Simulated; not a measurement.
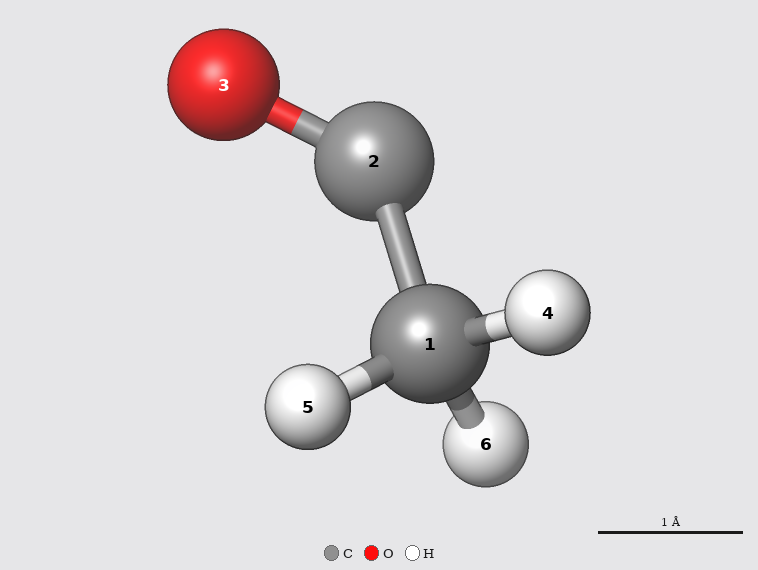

Charge 0, doublet. The geometry was computed by an optimisation with PBE0-D4/def2-TZVP. No frequency run is at hand to confirm it as a minimum.

Estimate the angles C2–C1–H5, C2–C1–H4, H4–C1–H6, H4–C1–H5, C1–C2–O3.

```tsv
angle	degrees
C2–C1–H5	111.4
C2–C1–H4	108.7
H4–C1–H6	107.1
H4–C1–H5	110.6
C1–C2–O3	129.3
```

The PBE0-D4/def2-TZVP relaxation behind this (6 atoms in its input) needed 9.5 s on 2 threads of Arm Neoverse V2. The host was shared, so the time is rough. The program was a development build.
